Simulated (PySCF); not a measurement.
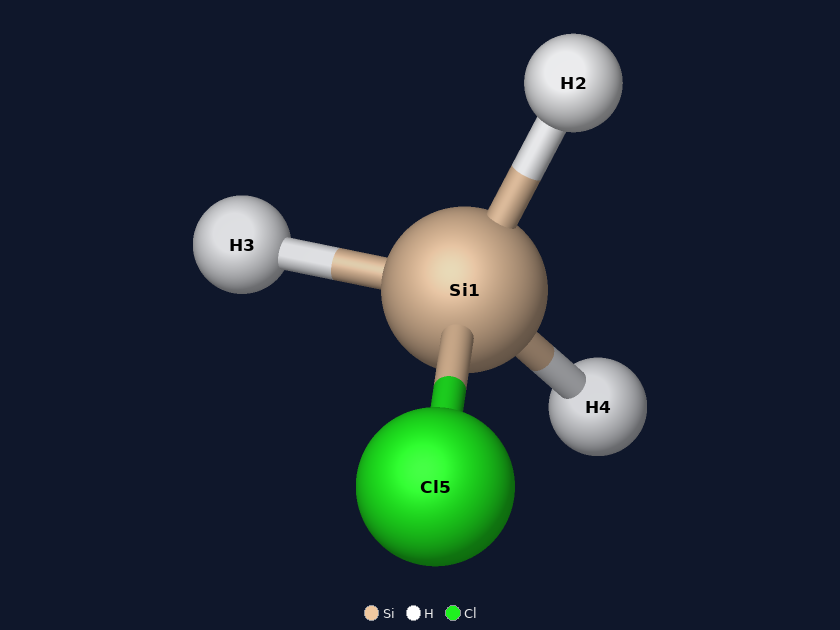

The atoms are numbered. Computed geometry: PBE0-D4/def2-TZVP optimisation. No frequency run is at hand to confirm it as a minimum.

Describe the coordination of atom 1.

Answer. Si1 has 4 neighbours (H2 at 1.48, H3 at 1.48, H4 at 1.48, Cl5 at 2.05 Å); the arrangement is tetrahedral.

The PBE0-D4/def2-TZVP relaxation behind this (5 atoms in its input) took 10 s of wall time on 4 threads of Arm Neoverse V2. The host was shared with other jobs.
